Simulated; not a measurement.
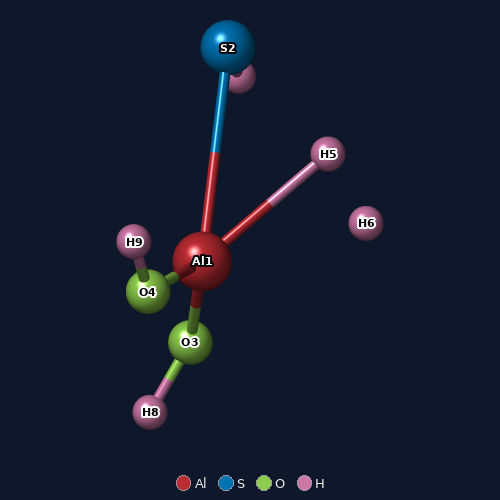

The system is the reacting system AlH₅O₂S (fragments AlH₃O₂S + H₂ where the first distance is long, AlH₃O₂ + H₂S where the second is long); the picture shows the reference structure. Coordinates scanned: (1) distance Al1–H6 (bond that forms); (2) distance Al1–S2 (bond that breaks). Relaxed at each point: all other coordinates. The scan uses a 10 × 10 grid. Points are written as (first, second). Energies: kJ/mol, counted from the lowest grid point. Energies and slopes of some neighbouring points disagree (a jump in structure or state, or too coarse a mesh). The reference is spin-restricted, so regions where a bond is pulled apart into radicals lie too high. Level of theory: RKS B3LYP-D4/def2-SVP.

Its coordinates:

```xyz
9

Al   -0.4353   -0.2218   -0.0264
S     1.5676    1.3191   -0.7770
O     0.0202   -1.8506    0.0093
O    -2.0050    0.3573   -0.2717
H     0.9129    0.9216    0.8491
H     0.3951    0.5801    1.6099
H     2.4037    0.2539   -0.7197
H    -0.5736   -2.5937   -0.1290
H    -2.2856    1.2342   -0.5446
```

Range: distance Al1–H6 (bond that forms) from 1.368 to 2.868 Å; distance Al1–S2 (bond that breaks) from 2.034 to 3.834 Å.

Predict the map.

Answer. The lowest grid point is at (2.868 Å, 2.149 Å). It lies in a valley that leaves the map towards separated partners. Some other grid points that lie below all their computed neighbours, which need not make them true minima: (1.597 Å, 2.897 Å) (45 kJ/mol higher). The highest grid point, (2.868 Å, 3.834 Å), lies 342 kJ/mol above the lowest.

```
second ↓, first →  1.368  1.464  1.597  1.748  1.912  2.087  2.272  2.464  2.663  2.868
            3.834     99     71     63     80    113    333    335    338    340    342
            3.588     95     67     59     75    108    291    293    295    298    299
            3.349     90     63     54     70    103    244    246    248    250    252
            3.118     86     58     50     66    199    194    194    196    198    199
            2.897     83     54     45    159    148    142    140    141    143    144
            2.687     82     53    137    110     96     90     87     87     88     89
            2.490     87     57     94     66     51     44     41     40     41     42
            2.309    105     74     61     34     19     12      9      8      8      8
            2.149    152    101     56     28     13      5      1      0      0      0
            2.034    173    121     76     48     32     24     20     18     18     18
```

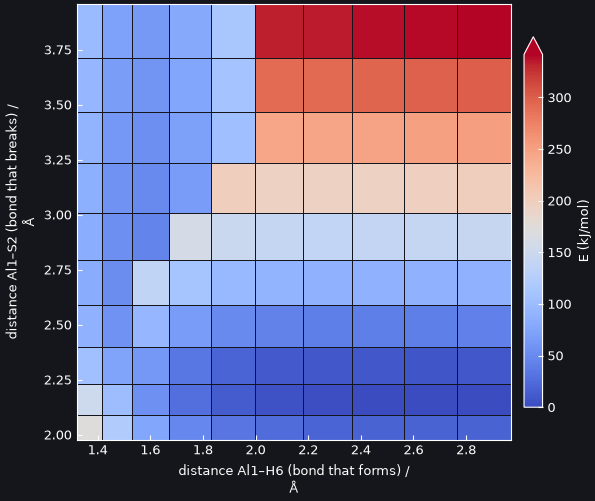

The picture shows one coloured cell a grid point, one colour for all values above the top of the scale.

Each point was launched as `dft run input.yaml --threads 1 --pin off --max-ram 2560MiB --backend cpu --events-out ev --progress --plain --runs-dir out`. Time for the 100 points that were run: 40 min on 1 thread of Arm Neoverse V1, on a shared host.
